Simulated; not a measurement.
# Rb on Cu(100): change of the work function

How does one ordered layer of Rb (hollow site) change the work function of Cu(100), and what dipole does each adsorbate carry?

Program: an electronic-structure code. Level of theory: plane-wave DFT, PBEsol, built-in PAW. Results are calculated unless marked as measured.

## (1) Set-up

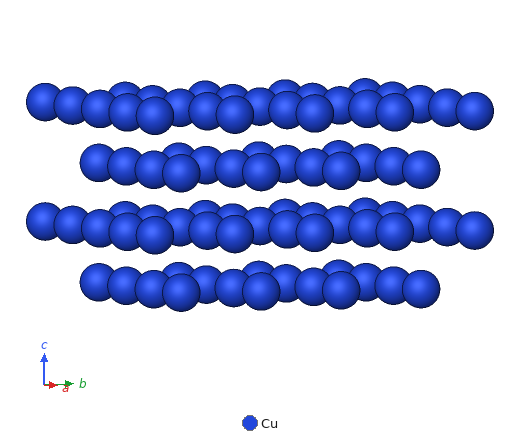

Start, viewed from the side, with the c axis up; copper blue. 4×4×1 cells are drawn. Some periodic images of atoms are drawn too.

The cell holds 4 atoms: 4 Cu. Cell: a = 2.553 Å, b = 2.553 Å, c = 23.415 Å, α = 90.0°, β = 90.0°, γ = 90.0°. Vacuum lies along c.

## (2) The clean slab

The bare slab comes first, as the zero from which every change is counted. The two lowest layers are held at bulk places and the upper ones relax. The dipole correction removes the false field that a one-sided slab makes across the periodic vacuum, so each face gets a flat vacuum level of its own.

Input file input.yaml:

```yaml
crystal:
  lattice:
    - [2.5526554801, 0.0, 0.0]
    - [0.0, 2.5526554801, 0.0]
    - [0.0, 0.0, 23.415]
  atoms:
    - { symbol: Cu, position: [0.5, 0.5, 0.3843689942] }
    - { symbol: Cu, position: [0.0, 0.0, 0.4614563314] }
    - { symbol: Cu, position: [0.5, 0.5, 0.5385436686] }
    - { symbol: Cu, position: [0.0, 0.0, 0.6156310058] }
kpoints:
  mp_grid: { grid: [12, 12, 1] }
hamiltonian:
  xc: pbesol
scf:
  occupations: { method: fermi_dirac, width: 0.1 }
  convergence: { dr2_threshold: 1.0e-08 }
efield:
  axis: 3
  dipole_correction: true
  ramp_position: 0.97
  ramp_width: 0.06
relax:
  f_tol: 0.02
  max_steps: 60
  constraints: [{ sites: [0, 1] }]
output:
  write_potential: true
  write_density: true
  volumetric_format: npy
```

The run is started by

```console
$ dft run input.yaml --threads 4 --pin off --max-ram 6144MiB --backend cpu --events-out ev --progress --plain --runs-dir out
```

Numbers of over 12 decimals in the logs are rounded to 6 here.

What it wrote:

```text
Engine: dft, aarch64-unknown-linux-gnu
Pseudopotentials: kind: paw
Pseudopotential: Cu, paw, valence charge 19, recommended cutoff 420 eV (normal), Cu.paw
Functional definition: PBEsol
  exchange = pbesol_x
  correlation = pbesol_c
Crystal: 4 atoms, lattice volume = 152.573 Å³
Basis set: ecut = 420 eV, 3011 PW (Γ), exchange–correlation on 36×36×320 points (8 copies of the dense FFT grid, shifted against one another)
Bands: 46, of which v1, the nominal top of the filled ones, is band 38 counted from 1 (37 counted from 0)
Symmetry: 8 space group operations
k-points: 28 of 144
Non-local potential: Cu, projectors of the file, l = 0: 3, l = 1: 2, l = 2: 3, l = 3: 1
PAW form: soft (Blöchl's): semilocal exchange-correlation on the pseudo side does not see the compensation charge
PAW frozen core: Cu, regenerated for the run's functional, and the local potential with it (the file was generated under x = pbe(κ = 0.804, μ = 0.219515), c = pbe(β = 0.066725))
PAW one-centre angular grid: Cu, 590 points (default); XC on 64 Gauss nodes
Initial density: superposition of atomic densities (neutral atoms: chi_scale 0, normalization atom), corrected by the library's trained network
Initial wavefunctions: pseudopotential atomic-orbital guess
Functional: x = pbesol(κ = 0.804, μ = 0.123457), c = pbesol(β = 0.046)
SCF iter   1: F=—  HF=-26353.567552 eV  |F-HF|=—  |Δ(HF+E_count)|=         —  Δρ=1.14e-2  dr2=1.16e-1  ethr=1.77e-3  p=-0.000 e·Å  D=-7.17e-15 V/Å  ΔV_dip=0.00 eV  dr2_dipole=4.33e-10  V_vac-E_F(+/−)=4.59/4.59 eV  ⟨swp⟩=8.7  Hψ=5659  notcnv=0  defer=5
efield: sawtooth ramp at fractional position 0.9700 (set: `efield.ramp_position`, or a place that a band, a saddle search or an elastic batch's reference lends), width 0.0600; the density the first Hamiltonian is built on has a dipole p = -0.000 e·Å; the dipole correction subtracts the counter field D = -7.17e-15 V/Å, which shifts the + side's vacuum level by +0.00 eV against the − side's; the planar-averaged density in the ramp window peaks in size at 3.2e-5 e/Å³
preconditioner: auto → LDOS  [metal: Δε(μ)=0.065 eV  Ē_g=8.013 eV  σ=0.100 eV  W_gap=0.16  n_scr=18 (ndim 8)  ℏωp=19.9 eV  f_vac=0.639  D(μ)=1.36/eV (n_scr^D=8)  β→1.0]
SCF iter   2: F=—  HF=-26353.765919 eV  |F-HF|=—  |Δ(HF+E_count)|=   1.98e-1  Δρ=3.20e-2  dr2=8.43e-1  ethr=1.53e-4  p=-0.000 e·Å  D=-2.79e-5 V/Å  ΔV_dip=0.00 eV  dr2_dipole=7.00e-7  V_vac-E_F(+/−)=4.81/4.81 eV  ⟨swp⟩=3.0  Hψ=3198  notcnv=0  defer=53
SCF iter   3: F=—  HF=-26353.548475 eV  |F-HF|=—  |Δ(HF+E_count)|=   2.17e-1  Δρ=2.95e-3  dr2=7.71e-3  ethr=1.53e-4  p=0.000 e·Å  D=1.56e-4 V/Å  ΔV_dip=-0.00 eV  dr2_dipole=3.90e-6  V_vac-E_F(+/−)=4.67/4.67 eV  ⟨swp⟩=2.5  Hψ=2599  notcnv=0  defer=53
SCF iter   4: F=—  HF=-26353.546621 eV  |F-HF|=—  |Δ(HF+E_count)|=   1.85e-3  Δρ=1.47e-3  dr2=2.10e-3  ethr=1.01e-5  p=-0.000 e·Å  D=-3.18e-4 V/Å  ΔV_dip=0.01 eV  dr2_dipole=1.21e-6  V_vac-E_F(+/−)=4.69/4.68 eV  ⟨swp⟩=2.6  Hψ=2452  notcnv=0  defer=53
SCF iter   5: F=—  HF=-26353.546276 eV  |F-HF|=—  |Δ(HF+E_count)|=   3.44e-4  Δρ=1.89e-4  dr2=4.24e-5  ethr=2.77e-6  p=0.000 e·Å  D=3.74e-5 V/Å  ΔV_dip=-0.00 eV  dr2_dipole=3.96e-7  V_vac-E_F(+/−)=4.69/4.69 eV  ⟨swp⟩=2.0  Hψ=1870  notcnv=0  defer=53
SCF iter   6: F=—  HF=-26353.546285 eV  |F-HF|=—  |Δ(HF+E_count)|=   8.64e-6  Δρ=1.07e-4  dr2=1.17e-5  ethr=5.58e-8  p=0.000 e·Å  D=6.23e-6 V/Å  ΔV_dip=-0.00 eV  dr2_dipole=3.78e-8  V_vac-E_F(+/−)=4.69/4.69 eV  ⟨swp⟩=2.9  Hψ=2288  notcnv=0  defer=53
SCF iter   7: F=—  HF=-26353.546287 eV  |F-HF|=—  |Δ(HF+E_count)|=   1.62e-6  Δρ=3.44e-5  dr2=1.77e-6  ethr=1.54e-8  p=0.000 e·Å  D=6.65e-6 V/Å  ΔV_dip=-0.00 eV  dr2_dipole=9.67e-9  V_vac-E_F(+/−)=4.70/4.70 eV  ⟨swp⟩=2.0  Hψ=1822  notcnv=0  defer=53
SCF iter   8: F=—  HF=-26353.546297 eV  |F-HF|=—  |Δ(HF+E_count)|=   1.05e-5  Δρ=1.25e-5  dr2=3.15e-7  ethr=2.33e-9  p=0.000 e·Å  D=2.65e-6 V/Å  ΔV_dip=-0.00 eV  dr2_dipole=9.57e-12  V_vac-E_F(+/−)=4.70/4.70 eV  ⟨swp⟩=2.1  Hψ=1840  notcnv=0  defer=53
SCF iter   9: F=—  HF=-26353.546297 eV  |F-HF|=—  |Δ(HF+E_count)|=   1.63e-7  Δρ=1.11e-5  dr2=1.22e-7  ethr=4.15e-10  p=0.000 e·Å  D=4.62e-6 V/Å  ΔV_dip=-0.00 eV  dr2_dipole=7.51e-10  V_vac-E_F(+/−)=4.70/4.70 eV  ⟨swp⟩=2.0  Hψ=1838  notcnv=0  defer=53
SCF iter  10: F=-26353.546297 eV  HF=-26353.546297 eV  |F-HF|=9.67e-8  |Δ(HF+E_count)|=   1.36e-8  Δρ=2.18e-6  dr2=6.16e-9  ethr=1.32e-11  p=0.000 e·Å  D=5.87e-7 V/Å  ΔV_dip=-0.00 eV  dr2_dipole=2.86e-11  V_vac-E_F(+/−)=4.70/4.70 eV  ⟨swp⟩=8.3  Hψ=9332  notcnv=0
SCF 1 converged in 10 iterations: F = -26353.546297 eV  dr2 = 6.16e-9
  greatest PAW one-centre occupation: 1.000 electrons in one spin orbital (limit 2), on the Cu atom at site 0 (counted from 0), in its partial waves of l = 0
relax step   1: F+E_penalty+E_count = -26353.54629731 eV  Δ(F+E_penalty+E_count) = +0.000e0 eV  max|allowed force component| = 4.337e-1 eV/Å  Δτ_max = 0.0000 Å  (10 SCF iters, accepted)
Initial density: handed on by an earlier stage of this run
Initial wavefunctions: those handed on with the density
iter 1 solved again at ethr=3.18e-5 eV; its pass at ethr=3.10e-3 eV (dr2=2.41e-2 eV) is discarded
SCF iter   1: F=—  HF=-26353.572222 eV  |F-HF|=—  |Δ(HF+E_count)|=         —  Δρ=4.92e-3  dr2=2.22e-2  ethr=3.18e-5  p=-0.000 e·Å  D=-2.08e-6 V/Å  ΔV_dip=0.00 eV  dr2_dipole=6.73e-4  V_vac-E_F(+/−)=4.69/4.69 eV  ⟨swp⟩=2.0  Hψ=4662  notcnv=0  defer=53
efield: sawtooth ramp at fractional position 0.9700 (set: `efield.ramp_position`, or a place that a band, a saddle search or an elastic batch's reference lends), width 0.0600; the density the first Hamiltonian is built on has a dipole p = -0.000 e·Å; the dipole correction subtracts the counter field D = -2.08e-6 V/Å, which shifts the + side's vacuum level by +0.00 eV against the − side's; the planar-averaged density in the ramp window peaks in size at 2.6e-5 e/Å³
preconditioner: auto → LDOS  [metal: Δε(μ)=0.153 eV  Ē_g=8.193 eV  σ=0.100 eV  W_gap=0.36  n_scr=18 (ndim 8)  ℏωp=19.9 eV  f_vac=0.641  D(μ)=1.29/eV (n_scr^D=8)  β→1.0]
SCF iter   2: F=—  HF=-26353.576002 eV  |F-HF|=—  |Δ(HF+E_count)|=   3.78e-3  Δρ=7.55e-3  dr2=5.39e-2  ethr=2.92e-5  p=-0.002 e·Å  D=-2.96e-3 V/Å  ΔV_dip=0.07 eV  dr2_dipole=6.09e-4  V_vac-E_F(+/−)=4.77/4.70 eV  ⟨swp⟩=2.2  Hψ=2419  notcnv=0  defer=53  recentre
SCF iter   3: F=—  HF=-26353.567644 eV  |F-HF|=—  |Δ(HF+E_count)|=   8.36e-3  Δρ=3.70e-3  dr2=1.48e-2  ethr=2.92e-5  p=0.000 e·Å  D=4.64e-4 V/Å  ΔV_dip=-0.01 eV  dr2_dipole=7.75e-4  V_vac-E_F(+/−)=4.68/4.69 eV  ⟨swp⟩=2.1  Hψ=2415  notcnv=0  defer=53
[...]
SCF iter   8: F=—  HF=-26353.576284 eV  |F-HF|=—  |Δ(HF+E_count)|=   1.33e-5  Δρ=5.81e-5  dr2=4.42e-6  ethr=2.02e-8  p=0.001 e·Å  D=1.65e-3 V/Å  ΔV_dip=-0.04 eV  dr2_dipole=2.66e-7  V_vac-E_F(+/−)=4.65/4.69 eV  ⟨swp⟩=2.0  Hψ=1614  notcnv=0  defer=54
SCF iter   9: F=—  HF=-26353.576297 eV  |F-HF|=—  |Δ(HF+E_count)|=   1.37e-5  Δρ=1.56e-5  dr2=2.44e-7  ethr=5.81e-9  p=0.001 e·Å  D=1.66e-3 V/Å  ΔV_dip=-0.04 eV  dr2_dipole=3.93e-10  V_vac-E_F(+/−)=4.65/4.69 eV  ⟨swp⟩=2.0  Hψ=1796  notcnv=0  defer=54
SCF iter  10: F=—  HF=-26353.576297 eV  |F-HF|=—  |Δ(HF+E_count)|=   4.70e-8  Δρ=9.33e-6  dr2=8.81e-8  ethr=3.21e-10  p=0.001 e·Å  D=1.66e-3 V/Å  ΔV_dip=-0.04 eV  dr2_dipole=2.29e-9  V_vac-E_F(+/−)=4.65/4.69 eV  ⟨swp⟩=3.2  Hψ=2582  notcnv=0  defer=54
SCF iter  11: F=-26353.576297 eV  HF=-26353.576297 eV  |F-HF|=1.43e-7  |Δ(HF+E_count)|=   9.57e-9  Δρ=2.73e-6  dr2=8.15e-9  ethr=1.32e-11  p=0.001 e·Å  D=1.66e-3 V/Å  ΔV_dip=-0.04 eV  dr2_dipole=4.44e-10  V_vac-E_F(+/−)=4.65/4.69 eV  ⟨swp⟩=8.0  Hψ=9122  notcnv=0
SCF 3 converged in 11 iterations: F = -26353.576297 eV  dr2 = 8.15e-9
relax step   3: F+E_penalty+E_count = -26353.57629735 eV  Δ(F+E_penalty+E_count) = -1.126e-2 eV  max|allowed force component| = 3.062e-2 eV/Å  Δτ_max = 0.1006 Å  (11 SCF iters, accepted)
SCF iter   1: F=—  HF=-26353.576703 eV  |F-HF|=—  |Δ(HF+E_count)|=         —  Δρ=1.00e-3  dr2=8.17e-4  ethr=1.86e-5  p=0.001 e·Å  D=1.66e-3 V/Å  ΔV_dip=-0.04 eV  dr2_dipole=5.58e-6  V_vac-E_F(+/−)=4.66/4.69 eV  ⟨swp⟩=3.2  Hψ=2627  notcnv=0  defer=54
efield: sawtooth ramp at fractional position 0.9700 (set: `efield.ramp_position`, or a place that a band, a saddle search or an elastic batch's reference lends), width 0.0600; the density the first Hamiltonian is built on has a dipole p = 0.001 e·Å; the dipole correction subtracts the counter field D = 1.66e-3 V/Å, which shifts the + side's vacuum level by -0.04 eV against the − side's; the planar-averaged density in the ramp window peaks in size at 1.7e-5 e/Å³
preconditioner: auto → LDOS  [metal: Δε(μ)=0.203 eV  Ē_g=8.264 eV  σ=0.100 eV  W_gap=0.44  n_scr=18 (ndim 8)  ℏωp=19.9 eV  f_vac=0.645  D(μ)=1.27/eV (n_scr^D=8)  β→1.0]
SCF iter   2: F=—  HF=-26353.576655 eV  |F-HF|=—  |Δ(HF+E_count)|=   4.81e-5  Δρ=1.27e-3  dr2=1.61e-3  ethr=1.08e-6  p=0.002 e·Å  D=2.22e-3 V/Å  ΔV_dip=-0.05 eV  dr2_dipole=2.38e-5  V_vac-E_F(+/−)=4.64/4.70 eV  ⟨swp⟩=2.6  Hψ=2654  notcnv=0  defer=53
SCF iter   3: F=—  HF=-26353.576657 eV  |F-HF|=—  |Δ(HF+E_count)|=   2.31e-6  Δρ=1.29e-3  dr2=1.60e-3  ethr=1.08e-6  p=0.001 e·Å  D=1.32e-3 V/Å  ΔV_dip=-0.03 eV  dr2_dipole=3.28e-5  V_vac-E_F(+/−)=4.67/4.70 eV  ⟨swp⟩=2.6  Hψ=2362  notcnv=0  defer=53
SCF iter   4: F=—  HF=-26353.576419 eV  |F-HF|=—  |Δ(HF+E_count)|=   2.39e-4  Δρ=5.40e-4  dr2=2.73e-4  ethr=1.08e-6  p=0.001 e·Å  D=1.36e-3 V/Å  ΔV_dip=-0.03 eV  dr2_dipole=1.48e-6  V_vac-E_F(+/−)=4.66/4.70 eV  ⟨swp⟩=2.0  Hψ=1737  notcnv=0  defer=53
SCF iter   5: F=—  HF=-26353.576371 eV  |F-HF|=—  |Δ(HF+E_count)|=   4.78e-5  Δρ=1.42e-4  dr2=1.87e-5  ethr=3.60e-7  p=0.001 e·Å  D=1.51e-3 V/Å  ΔV_dip=-0.04 eV  dr2_dipole=3.09e-7  V_vac-E_F(+/−)=4.66/4.70 eV  ⟨swp⟩=2.0  Hψ=1703  notcnv=0  defer=53
SCF iter   6: F=—  HF=-26353.576348 eV  |F-HF|=—  |Δ(HF+E_count)|=   2.25e-5  Δρ=2.51e-5  dr2=7.11e-7  ethr=2.46e-8  p=0.001 e·Å  D=1.54e-3 V/Å  ΔV_dip=-0.04 eV  dr2_dipole=3.20e-8  V_vac-E_F(+/−)=4.66/4.70 eV  ⟨swp⟩=2.0  Hψ=1931  notcnv=0  defer=53
SCF iter   7: F=—  HF=-26353.576346 eV  |F-HF|=—  |Δ(HF+E_count)|=   2.07e-6  Δρ=1.34e-5  dr2=1.83e-7  ethr=9.35e-10  p=0.001 e·Å  D=1.55e-3 V/Å  ΔV_dip=-0.04 eV  dr2_dipole=4.66e-9  V_vac-E_F(+/−)=4.66/4.70 eV  ⟨swp⟩=2.3  Hψ=2286  notcnv=0  defer=53
SCF iter   8: F=—  HF=-26353.576346 eV  |F-HF|=—  |Δ(HF+E_count)|=   1.18e-7  Δρ=4.64e-6  dr2=2.21e-8  ethr=2.41e-10  p=0.001 e·Å  D=1.55e-3 V/Å  ΔV_dip=-0.04 eV  dr2_dipole=4.91e-10  V_vac-E_F(+/−)=4.66/4.70 eV  ⟨swp⟩=2.0  Hψ=1764  notcnv=0  defer=53
SCF iter   9: F=-26353.576346 eV  HF=-26353.576346 eV  |F-HF|=1.60e-8  |Δ(HF+E_count)|=   5.36e-8  Δρ=1.18e-6  dr2=1.96e-9  ethr=1.32e-11  p=0.001 e·Å  D=1.55e-3 V/Å  ΔV_dip=-0.04 eV  dr2_dipole=1.34e-10  V_vac-E_F(+/−)=4.66/4.70 eV  ⟨swp⟩=9.2  Hψ=8507  notcnv=0
SCF 4 converged in 9 iterations: F = -26353.576346 eV  dr2 = 1.96e-9
relax step   4: F+E_penalty+E_count = -26353.57634633 eV  Δ(F+E_penalty+E_count) = -4.898e-5 eV  max|allowed force component| = 1.618e-2 eV/Å  Δτ_max = 0.0142 Å  (9 SCF iters, accepted)
NSCF: frozen V_eff on 28 k-points
the band table was solved once a step of the walk had ended and its energy, with any forces and stress, was formed, with the checks that follow a solve (6978 applications of the Hamiltonian). They found nothing against the state; the energy, forces and stress were not computed again (output.eigenvalues in the input reference)
WARN: The output density's exchange-correlation potential varies sharply where the density is thin. Do not read a vacuum level from v_tot or v_xc, or from such a field of the output density. On a cell that repeats whose density bears no net charge and no dipole along the vacuum's axis use v_es (v_loc + v_h of the components); under efield.dipole_correction with no amplitude use v_es + v_field, which holds any externa [...]
SCF converged after 9 iterations
Free energy (F): -26353.576346 eV
Harris-Foulkes:  -26353.576346 eV  (|F-HF|=1.60e-8)
Internal energy: -26353.532150 eV  (E = F + TS)
E sigma→0 (E₀):  -26353.554248 eV
Entropy (-TS):   -0.044197 eV (-11.049 meV/atom)
Fermi energy:    1.947279 eV
Dipole field:    D = 0.001565 V/Å  (p = 0.001320 e·Å, saw-weighted, corrected)
Work function:   Φ+ = 4.6586 eV   Φ− = 4.6953 eV
Levels:          The Fermi level and band energies are counted from a zero that moves with the ramp; work functions are not
--- Per-component energies (eV) ---
  E_band       = -2542.763843
  E_kinetic    = 1199.826563
  E_local      = -172503.739522  (includes V_loc(G=0)·N_el)
  E_nonlocal   = 1573.692136
  E_hartree    = 84727.690897
  E_xc         = -353.127050
  E_vxc        = -457.558033  (∫ρ·V_xc dr)
  E_paw        = -6512.171753  (= ΣΔE_a)
  E_vpaw       = -1810.375163  (= ΣTr[D̂ρ^β])
  E_aug_tail   = 0.001043  (compensation charges beyond the density's cutoff)
  E_efield     = 0.000001  (sawtooth field / dipole correction)
  E_vefield    = 0.005755  (∫n·V_field dr)
  E_ewald      = 65513.470727
  E_core_change = 0.824809  (= ΣΔE_core)
  E_smearing   = -0.044197  (= −TS)
  E_closure    = 0.000000  (closes the sum)
  Σ components = -26353.576346   (vs F -26353.576346, Δ=0.00e0)
--- Forces (eV/Å), atoms counted from 1 ---
  atom   1  Cu     0.00000000     0.00000000     0.42426062
  atom   2  Cu     0.00000000     0.00000000    -0.40871150
  atom   3  Cu     0.00000000     0.00000000     0.00059987
  atom   4  Cu    -0.00000000     0.00000000    -0.01617573
  max |Σ_I F_I| component: 2.67e-5 eV/Å
--- Band table (eV; the first three rows and the last of 28) ---
  k-point 0: bands = [... 34 lower, 0.2523, 0.4765, 0.5302, 0.5302, 0.5336, 1.5723, 3.2628, 6.4939, ... 4 higher]
  k-point 1: bands = [... 34 lower, 0.3267, 0.3867, 0.4115, 0.4857, 0.5630, 1.8570, 3.5935, 6.6568, ... 4 higher]
  k-point 2: bands = [... 34 lower, 0.3195, 0.3598, 0.4352, 0.5084, 0.5606, 2.5001, 4.4057, 7.1253, ... 4 higher]
  k-point 27: bands = [... 34 lower, 0.8353, 0.9093, 4.2601, 4.2601, 6.6263, 6.6263, 9.3410, 9.3604, ... 4 higher]
--- Relaxed structure (4 steps of the walk, 4 accepted, 0 SCFs on fresh bases) ---
  F+E_penalty+E_count = -26353.57634633 eV   max|allowed force component| = 1.618e-2 eV/Å
  atoms:
    - { symbol: Cu, position: [0.5, 0.5, 0.384369] }
    - { symbol: Cu, position: [0.0, 0.0, 0.461456] }
    - { symbol: Cu, position: [0.5, 0.5, 0.536661] }
    - { symbol: Cu, position: [0, 0.0, 0.609252] }
```

It took 25 s on 4 threads of Arm Neoverse V1, shared host; peak memory 0.51 GiB; 97 s of CPU time.

The steps of the relaxation:

```
step  energy less that of the first step (eV)  largest force component (eV/Å)
   1                                   0.0000                          0.4337
   2                                  -0.0187                          0.2810
   3                                  -0.0300                          0.0306
   4                                  -0.0300                          0.0162
```

Forces are held to the 8 operations that the run works with; a distortion that breaks them can't arise in this run.

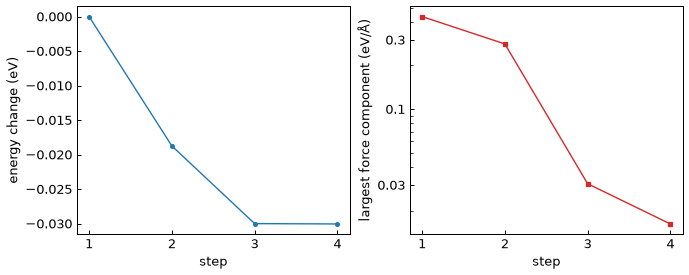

Energy and largest force along the relaxation.

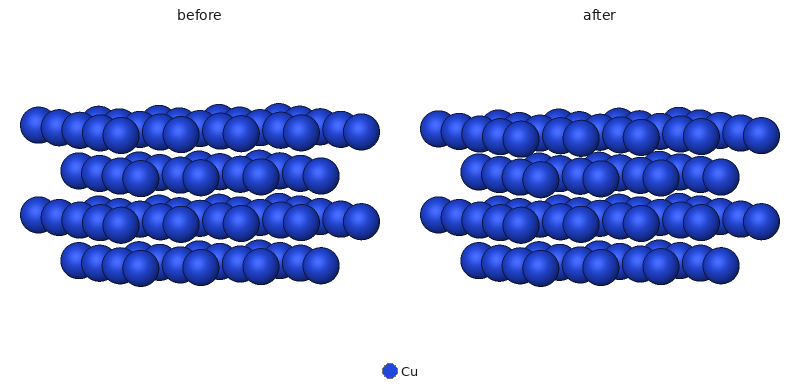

Before and after, at one scale.

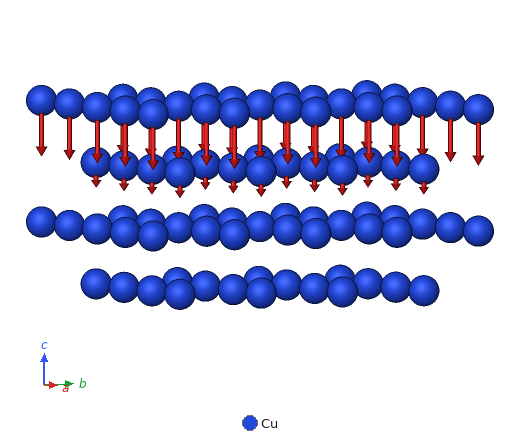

Displacements in the relaxation, exaggerated; the longest in the cell stands for 0.15 Å. 4×4×1 cells are drawn. Some periodic images of atoms are drawn too.

The atoms that moved most (Å):

```
atom     dx     dy      dz  length
 Cu4  0.000  0.000  -0.149   0.149
 Cu3  0.000  0.000  -0.044   0.044
```

Final coordinates:

```cif
data_structure
_symmetry_space_group_name_H-M 'P 1'
_symmetry_Int_Tables_number 1
_cell_length_a 2.5527
_cell_length_b 2.5527
_cell_length_c 23.4150
_cell_angle_alpha 90.000
_cell_angle_beta 90.000
_cell_angle_gamma 90.000
_cell_volume 152.57
loop_
_atom_site_label
_atom_site_type_symbol
_atom_site_fract_x
_atom_site_fract_y
_atom_site_fract_z
_atom_site_occupancy
Cu1 Cu 0.50000 0.50000 0.38437 1
Cu2 Cu 0.00000 0.00000 0.46146 1
Cu3 Cu 0.50000 0.50000 0.53666 1
Cu4 Cu 0.00000 0.00000 0.60925 1
```

This step gave:

```yaml
energy_at_zero_smearing: -26353.5542 eV
work_function_upper_face: 4.659 eV
work_function_lower_face: 4.695 eV
dipole_along_the_normal: 0.001320 e·Å
step_between_the_vacuum_levels: -0.03666 eV
```

Running mean over 1.805 Å of the planar mean; the ramp of the sawtooth is left out. Table of electron's electrostatic potential energy less the Fermi level by z:

```
z (Å)  electron's electrostatic potential energy less the Fermi level (eV)
    3                                                                 4.70
    4                                                                 4.69
    5                                                                 4.69
    6                                                                 4.66
    7                                                                 4.23
    8                                                                -1.33
    9                                                                -8.22
   10                                                                -8.64
   11                                                                -8.91
   12                                                                -9.16
   13                                                                -9.49
   14                                                                -9.02
   15                                                                -4.07
   16                                                                 3.71
   17                                                                 4.59
   18                                                                 4.65
   19                                                                 4.66
   20                                                                 4.66
```

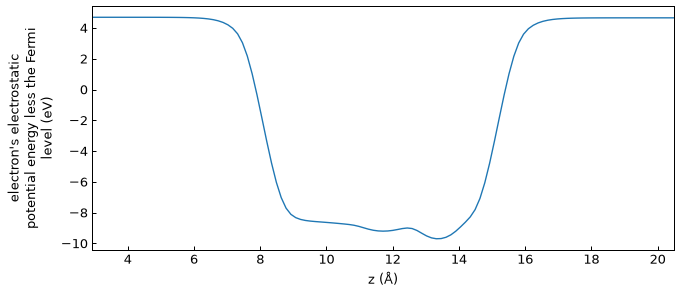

Electron's electrostatic potential energy less the Fermi level against z.

The relaxation took 4 steps and lowered the energy by 0.030 eV; the largest force on the free atoms ends at 0.016 eV/Å.

The work function of the upper face is 4.66 eV.

(Continued in part 2 of 5.)

[Logs are printed without paths, hosts, clocks, repeated set-up lines and the standing remarks that a program may print on its own settings, such as how far it seeks lower states.]

[Hosts, paths, dates, database ids (printed as entryN), source tags and the programs' standing remarks are cut or masked in the printed files.]

[Maps of the electrostatic potential energy from the program leave out the sawtooth potential of an applied field or a dipole correction, so their vacuum need not be flat; planar profiles and work functions include it.]
